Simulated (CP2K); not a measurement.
**PM6 run of WH2Cl2O3 (SMILES [O]=[W]([OH])([OH])([Cl])[Cl])**

Aim: the energy difference between two shapes of WH2Cl2O3 at PM6, from 2 runs. Input form: an ASE script.

The results are computed with CP2K 2026.2.

8 further runs of the same task are left out: 6 that didn't finish, 2 set aside as unsound or not needed.

### 1 The molecule

WH2Cl2O3 has 8 atoms, charge 0, and is taken as a singlet. SMILES: `[O]=[W]([OH])([OH])([Cl])[Cl]`. Geometry: a rough force-field guess. This is one conformer, not always the lowest.

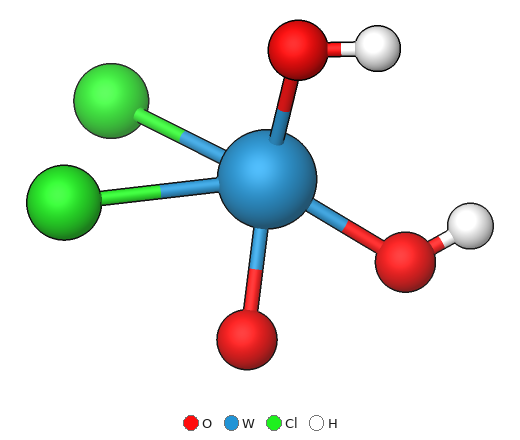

The structure, seen from a chosen angle (oxygen red, tungsten blue, chlorine green, hydrogen white).

### 2 Energy and gradient at PM6

cp2k_ase.py reads:

```python
import numpy as np
from ase import Atoms
from ase.calculators.cp2k import CP2K

atoms = Atoms(['O', 'W', 'O', 'O', 'Cl', 'Cl', 'H', 'H'],
              positions=[(-1.851900, -0.687700, 0.761500),
                         (-0.133200, 0.133800, -0.017000),
                         (1.930700, 0.391700, 0.326400),
                         (-0.430100, -1.837500, -0.554300),
                         (-0.813600, 2.595400, -0.826600),
                         (-1.108300, 2.066200, 1.479800),
                         (2.344000, -0.454100, -0.042900),
                         (0.154500, -2.264800, -1.182800)])
atoms.set_cell([12.2, 12.9, 10.7])
atoms.center()
cp2k_input = """
&FORCE_EVAL
 METHOD QUICKSTEP
 &DFT
  CHARGE 0
  MULTIPLICITY 1
  &QS
   METHOD PM6
   EPS_DEFAULT 1.0E-10
   &SE
    &COULOMB
     CUTOFF [angstrom] 50
     RC_RANGE [angstrom] 0
    &END COULOMB
    &EXCHANGE
     CUTOFF [angstrom] 50
     RC_RANGE [angstrom] 0
    &END EXCHANGE
   &END SE
  &END QS
  # isolated system
  &POISSON
   PERIODIC NONE
   POISSON_SOLVER ANALYTIC
  &END POISSON
  &SCF
   SCF_GUESS ATOMIC
   EPS_SCF 1.0E-07
   MAX_SCF 50
   &OT ON
    MINIMIZER DIIS
    PRECONDITIONER FULL_ALL
   &END OT
   &OUTER_SCF
    EPS_SCF 1.0E-07
    MAX_SCF 10
   &END OUTER_SCF
  &END SCF
  # extra output
  &PRINT
   &MOMENTS
    PERIODIC F
    REFERENCE COM
    MAX_MOMENT 1
   &END MOMENTS
   &MO_CUBES
    NLUMO 1
    NHOMO -1
    WRITE_CUBE F
   &END MO_CUBES
   &HIRSHFELD OFF
   &END HIRSHFELD
  &END PRINT
 &END DFT
 # structure
 &SUBSYS
 &END SUBSYS
&END FORCE_EVAL
"""
cp2k = CP2K(command="cp2k.psmp -s", label="mol", inp=cp2k_input, basis_set=None, basis_set_file=None, potential_file=None, pseudo_potential=None, xc=None, cutoff=None, max_scf=None, charge=None, uks=False,
            force_eval_method=None, print_level="LOW", poisson_solver=None, stress_tensor=False)
atoms.calc = cp2k
print("E / eV:", round(atoms.get_potential_energy(), 6))
forces = atoms.get_forces()
print(np.array2string(forces, precision=5, suppress_small=True))
print("largest force / (eV/A): %.4f" % np.linalg.norm(forces, axis=1).max())
```

Command:

```sh
OMP_NUM_THREADS=1 python cp2k_ase.py
```

What it wrote:

```text
E / eV: -1575.403141
[[ 6.46206  3.73279 -2.02424]
 [-7.82844 -0.31195  4.5024 ]
 [-3.96344 -1.99796 -1.1091 ]
 [ 2.78178  3.19251 -1.20144]
 [ 1.38181 -2.0918  -4.14886]
 [ 0.88859 -2.35072  3.34719]
 [ 0.6415   0.74033  0.68772]
 [-0.36385 -0.9132  -0.05367]]
largest force / (eV/A): 9.0362
```

mol.out:

```text
CP2K| version string:                                       CP2K version 2026.2
 CP2K| Input file name                                                   mol.inp

[... 16 lines left out ...]
 *** WARNING in qs_kind_types.F:2264 :: Information provided in the input ***
[... 8 lines left out ...]
 *** WARNING in qs_kind_types.F:2264 :: Information provided in the input ***
[... 86 lines left out ...]
  Heat of formation [kcal/mol]:                               160.80323789399580
[... 22 lines left out ...]
  *** SCF run converged in    14 steps ***
[... 11 lines left out ...]
  outer SCF iter =    2 RMS gradient =   0.53E-07 energy =        -57.8950026573
[... 3 lines left out ...]
 SE_DIPOLE| Moment [a.u.]          -2.49849109       1.78869317       1.73890829
[... 3 lines left out ...]
 *** WARNING in qs_scf_post_se.F:140 :: Printing of MO cube files not ***
[... 28 lines left out ...]
 -------------------------------------------------------------------------------
```

It took 1.8 s on 1 thread of Intel Xeon Platinum 8488C (Sapphire Rapids), shared host; peak memory 0.19 GiB.

### 3 The distorted shape

calc.py reads:

```python
import numpy as np
from ase import Atoms
from ase.calculators.cp2k import CP2K

atoms = Atoms(['O', 'W', 'O', 'O', 'Cl', 'Cl', 'H', 'H'],
              positions=[(-1.819823, -0.678768, 0.756445),
                         (-0.148318, 0.070860, -0.023506),
                         (1.903315, 0.408385, 0.322163),
                         (-0.429685, -1.884180, -0.538843),
                         (-0.804635, 2.601794, -0.839750),
                         (-1.107116, 2.085051, 1.474096),
                         (2.338929, -0.445489, -0.029518),
                         (0.146976, -2.269554, -1.199565)])
atoms.set_cell([12.2, 12.9, 10.7])
atoms.center()
inp = """
&FORCE_EVAL
   METHOD QS
   &DFT
      &QS
         METHOD PM6
         EPS_DEFAULT 1.0E-10
         &SE
            &COULOMB
               CUTOFF [angstrom] 50
               RC_RANGE [angstrom] 0
            &END COULOMB
            &EXCHANGE
               CUTOFF [angstrom] 50
               RC_RANGE [angstrom] 0
            &END EXCHANGE
         &END SE
      &END QS
      &POISSON
         PERIODIC NONE
         POISSON_SOLVER ANALYTIC
      &END POISSON
      &SCF
         SCF_GUESS ATOMIC
         EPS_SCF 1.0E-07
         MAX_SCF 50
         &OT
            MINIMIZER DIIS
            PRECONDITIONER FULL_ALL
         &END OT
         &OUTER_SCF
            EPS_SCF 1.0E-07
            MAX_SCF 10
         &END OUTER_SCF
      &END SCF
      &PRINT
         &MOMENTS
            PERIODIC F
            REFERENCE COM
            MAX_MOMENT 1
         &END MOMENTS
         &MO_CUBES
            NLUMO 1
            NHOMO -1
            WRITE_CUBE F
         &END MO_CUBES
         &HIRSHFELD OFF
         &END HIRSHFELD
      &END PRINT
   &END DFT
   &SUBSYS
   &END SUBSYS
&END FORCE_EVAL
"""
cp2k = CP2K(command="cp2k.psmp -s", label="run", inp=inp, basis_set=None, basis_set_file=None, potential_file=None, pseudo_potential=None, xc=None, cutoff=None, max_scf=None, charge=None, uks=False,
            force_eval_method=None, print_level="LOW", poisson_solver=None, stress_tensor=False)
atoms.calc = cp2k
e = atoms.get_potential_energy()
f = atoms.get_forces()
print(f"energy = {e:.6f} eV")
print("forces (eV/angstrom):")
for s, v in zip(atoms.get_chemical_symbols(), f):
    print(f"{s:2s} {v[0]:10.5f} {v[1]:10.5f} {v[2]:10.5f}")
```

Command:

```sh
OMP_NUM_THREADS=1 python calc.py
```

What it wrote:

```text
energy = -1575.637977 eV
forces (eV/angstrom):
O     5.88479    3.41621   -1.76615
W    -7.28768    0.77948    4.45999
O    -3.79222   -2.35000   -1.09071
O     2.76261    2.97291   -1.36611
Cl    1.32053   -2.24101   -3.98733
Cl    0.85333   -2.37518    3.18359
H     0.54295    0.92762    0.70980
H    -0.28431   -1.13003   -0.14308
```

run.out:

```text
CP2K| version string:                                       CP2K version 2026.2
 CP2K| Input file name                                                   run.inp

[... 16 lines left out ...]
 *** WARNING in qs_kind_types.F:2264 :: Information provided in the input ***
[... 8 lines left out ...]
 *** WARNING in qs_kind_types.F:2264 :: Information provided in the input ***
[... 86 lines left out ...]
  Heat of formation [kcal/mol]:                               155.38743602519449
[... 22 lines left out ...]
  *** SCF run converged in    14 steps ***
[... 11 lines left out ...]
  outer SCF iter =    2 RMS gradient =   0.65E-07 energy =        -57.9036327212
[... 3 lines left out ...]
 SE_DIPOLE| Moment [a.u.]          -2.44940976       2.25930852       1.77986953
[... 3 lines left out ...]
 *** WARNING in qs_scf_post_se.F:140 :: Printing of MO cube files not ***
[... 28 lines left out ...]
 -------------------------------------------------------------------------------
```

It took 1.9 s on 1 thread of Intel Xeon Platinum 8488C (Sapphire Rapids), shared host; peak memory 0.19 GiB.

### 4 What came out

Level: PM6.

```
                              quantity           value
             first shape: total energy    -57.89500 Eh
            first shape: dipole moment          8.97 D
        first shape: heat of formation  160.8 kcal/mol
         distorted shape: total energy    -57.90363 Eh
        distorted shape: dipole moment          9.60 D
    distorted shape: heat of formation  155.4 kcal/mol
energy change with the atoms displaced       -0.235 eV
```

What this shows: With the atoms displaced the energy falls by 0.23 eV (22.7 kJ/mol). The first shape isn't relaxed at this level, so the change isn't measured from a minimum.
